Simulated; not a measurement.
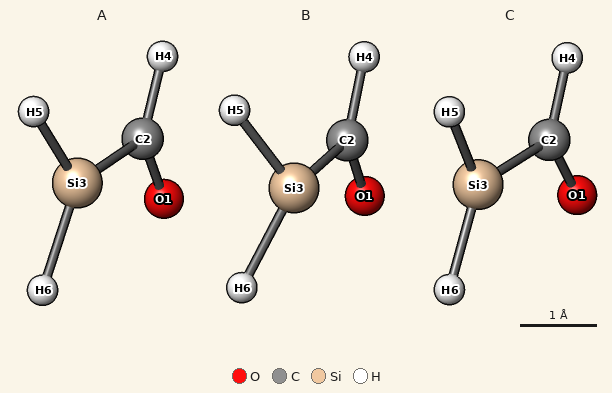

3 geometries from one relaxation of CH$_{3}$OSi (multiplicity 2), in shuffled order. The picture is a ball-and-stick view, seen from a free direction.

The run was meant to prepare an end point of a later path (torsion) calculation, from a guessed geometry; whether the relaxed structure still is that end point isn't judged here.

Computed with UKS PBE0-D4/def2-SVP. (collinear spin; force threshold 0.015 eV/Å; at most 40 steps)

> Put them in the order of the run, from the start to the converged end.

C, A, B. They are steps 0, 11, 17, at +10.2 kJ/mol, +5.14 kJ/mol relative to the last. The atom that moves furthest after the best rigid fit is Si3 (0.33 Å). Largest moves by element: Si 0.33 Å, H 0.16 Å, O 0.11 Å, C 0.03 Å. Among the contacts that change: C2–Si3 1.846 → 1.904 Å, Si3–H5 1.452 → 1.494 Å, O1–C2 1.230 → 1.208 Å, C2–H4 1.110 → 1.125 Å. Among the angles between lasting bonds that change: C2–Si3–H6 122.6° → 113.3°, C2–Si3–H5 118.9° → 113.8°, H5–Si3–H6 118.6° → 113.7°. After 15 accepted moves (17 points after the start) the energy has fallen by 10.2 kJ/mol. Largest force component: 1.1 eV/Å at the start, 0.012 eV/Å at the end. The line search rejected the trial steps at points 9, 13 of the run, counted from 0. The forces were under the threshold at step 3 (counted from 0), but the run went on from there. The run took roughly 50 core-seconds on a shared host.
